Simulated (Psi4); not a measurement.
## CH2AlN: single-point calculation

CH2AlN, SMILES N#[C][AlH2], computed with MP2/6-311+G**, RHF (Psi4 1.11).

The run did not end well. The geometry comes from this level: PBE0-D4/def2-TZVP.

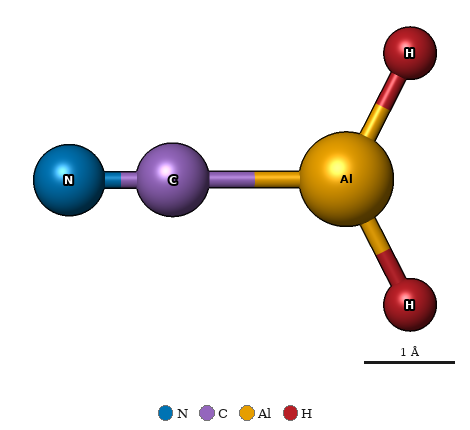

**Figure 1.** The input geometry (ball-and-stick view, seen at a tilt). Sticks mark near contacts.

Outcome

| quantity | value |
| --- | --- |
| outcome | not converged |
| hardware | 1 thread of Intel Xeon (Granite Rapids), 16 GiB of memory available, shared host |
| wall time | 1.6 s |
| peak memory | 0.19 GiB |

What went wrong

The run did not converge: “Could not converge SCF iterations in 80 iterations.” Its last values are not results.

Input (ch2aln.inp)
```
memory 1.6 GB

molecule molecule1 {
  0 1
  N      1.382300    -1.346000     1.394200
  C      0.714200    -0.698000     0.711800
  Al    -0.407200     0.390000    -0.434600
  H     -1.629700    -0.322900    -1.120200
  H     -0.009700     1.903200    -0.592600
  units angstrom
  symmetry c1
}

set {
  basis                   6-311+G**
  scf_type                df
  num_frozen_docc         7
  diis                    false
  scf_initial_accelerator none
  maxiter                 80
}

energy("mp2")
print_variables()
```

Launch command:
```bash
psi4 ch2aln.inp ch2aln.out -n 1
```

Output
```
Psi4 1.11 release

   => Loading Basis Set <=

    Name: 6-311+G**
    Role: ORBITAL
    Keyword: BASIS

         ---------------------------------------------------------
                                   SCF
                              RHF Reference
                        1 Threads,   1525 MiB Core
         ---------------------------------------------------------

  ==> Geometry <==

    Molecular point group: c1
    Full point group: C1

    Geometry (in Angstrom), charge = 0, multiplicity = 1:

       Center              X                  Y                   Z               Mass
    ------------   -----------------  -----------------  -----------------  -----------------
         N            1.104342448041    -1.071298190028     1.128522969997    14.003074004430
         C            0.436242448041    -0.423298190028     0.446122969997    12.000000000000
         AL          -0.685157551959     0.664701809972    -0.700277030003    26.981538530000
         H           -1.907657551959    -0.048198190028    -1.385877030003     1.007825032230
         H           -0.287657551959     2.177901809972    -0.858277030003     1.007825032230

  Running in c1 symmetry.

  Rotational constants: A =      4.25710  B =      0.16386  C =      0.15779 [cm^-1]
  Rotational constants: A = 127624.57772  B =   4912.52526  C =   4730.44117 [MHz]
  Nuclear repulsion =   69.014155576228063

  Charge       = 0
  Multiplicity = 1
  Electrons    = 28
  Nalpha       = 14
  Nbeta        = 14

  ==> Algorithm <==

  SCF Algorithm Type is DF.
  DIIS disabled.
  MOM disabled.
  Fractional occupation disabled.
  Guess Type is SAD.
  Energy threshold   = 1.00e-08
  Density threshold  = 1.00e-08
  Integral threshold = 1.00e-12

  ==> Primary Basis <==

  Basis Set: 6-311+G**
    Blend: 6-311+G**
    Number of shells: 42
    Number of basis functions: 86
    Number of Cartesian functions: 89
    Spherical Harmonics?: true
    Max angular momentum: 2

   => Loading Basis Set <=

    Name: (6-311+G** AUX)
    Role: JKFIT
    Keyword: DF_BASIS_SCF

  ==> Integral Setup <==

  DFHelper Memory: AOs need 0.025 GiB; user supplied 1.118 GiB.
  SCF_SUBTYPE=INCORE selected. In-core MEM_DF algorithm will be used.
  Using in-core AOs.

  ==> MemDFJK: Density-Fitted J/K Matrices <==

    J tasked:                   Yes
    K tasked:                   Yes
    wK tasked:                   No
    Memory [MiB]:              1144
    Algorithm:                 Core
    Schwarz Cutoff:           1E-12
    Mask sparsity (%):       2.1363
    Fitting Condition:        1E-10

   => Auxiliary Basis Set <=

  Basis Set: (6-311+G** AUX)
    Blend: HEAVY-AUG-CC-PVTZ-JKFIT
    Number of shells: 122
    Number of basis functions: 414
    Number of Cartesian functions: 512
    Spherical Harmonics?: true
    Max angular momentum: 4

  Minimum eigenvalue in the overlap matrix is 6.8858071894E-04.
  Reciprocal condition number of the overlap matrix is 1.0706354060E-04.
    Using symmetric orthogonalization.

  ==> Pre-Iterations <==

  SCF Guess: Superposition of Atomic Densities via on-the-fly atomic UHF (no occupation information).

   -------------------------
    Irrep   Nso     Nmo
   -------------------------
     A         86      86
   -------------------------
    Total      86      86
   -------------------------

  ==> Iterations <==

                           Total Energy        Delta E     RMS |[F,P]|

   @DF-RHF iter SAD:  -334.10349834431941   -3.34103e+02   0.00000e+00
   @DF-RHF iter   1:  -335.37125986187988   -1.26776e+00   3.63888e-03
   @DF-RHF iter   2:  -335.40142523459093   -3.01654e-02   2.55340e-03
   @DF-RHF iter   3:  -335.40537334516711   -3.94811e-03   2.35371e-03
   @DF-RHF iter   4:  -335.40685649935847   -1.48315e-03   2.23008e-03
   @DF-RHF iter   5:  -335.40795949184053   -1.10299e-03   2.16836e-03
   @DF-RHF iter   6:  -335.40897985283254   -1.02036e-03   2.06684e-03
   @DF-RHF iter   7:  -335.40992359666473   -9.43744e-04   2.01305e-03
   @DF-RHF iter   8:  -335.41080433710027   -8.80740e-04   1.91838e-03
   @DF-RHF iter   9:  -335.41162250628810   -8.18169e-04   1.86773e-03
[... 61 lines of further cycles ...]
   @DF-RHF iter  71:  -335.42206748867545   -7.34698e-06   1.73722e-04
   @DF-RHF iter  72:  -335.42207429313993   -6.80446e-06   1.67009e-04
   @DF-RHF iter  73:  -335.42208059345904   -6.30032e-06   1.60864e-04
   @DF-RHF iter  74:  -335.42208642846390   -5.83500e-06   1.54659e-04
   @DF-RHF iter  75:  -335.42209183117797   -5.40271e-06   1.48957e-04
   @DF-RHF iter  76:  -335.42209683480468   -5.00363e-06   1.43221e-04
   @DF-RHF iter  77:  -335.42210146775778   -4.63295e-06   1.37932e-04
   @DF-RHF iter  78:  -335.42210575843200   -4.29067e-06   1.32628e-04
   @DF-RHF iter  79:  -335.42210973126805   -3.97284e-06   1.27722e-04
   @DF-RHF iter  80:  -335.42211341055400   -3.67929e-06   1.22818e-04

PsiException: Could not converge SCF iterations in 80 iterations.

  Failed to converge.

psi4.driver.p4util.exceptions.SCFConvergenceError: Could not converge SCF iterations in 80 iterations.

Printing out the relevant lines from the Psithon --> Python processed input file:
    core.set_global_option("SCF_TYPE", "df")
    core.set_global_option("NUM_FROZEN_DOCC", 7)
    core.set_global_option("DIIS", "false")
    core.set_global_option("SCF_INITIAL_ACCELERATOR", "none")
    core.set_global_option("MAXITER", 80)
--> energy("mp2")
    print_variables()

!------------------------------------------------------!
!                                                      !
!  Could not converge SCF iterations in 80 iterations. !
!                                                      !
!------------------------------------------------------!

    Psi4 run time: 0:00:00.85
```
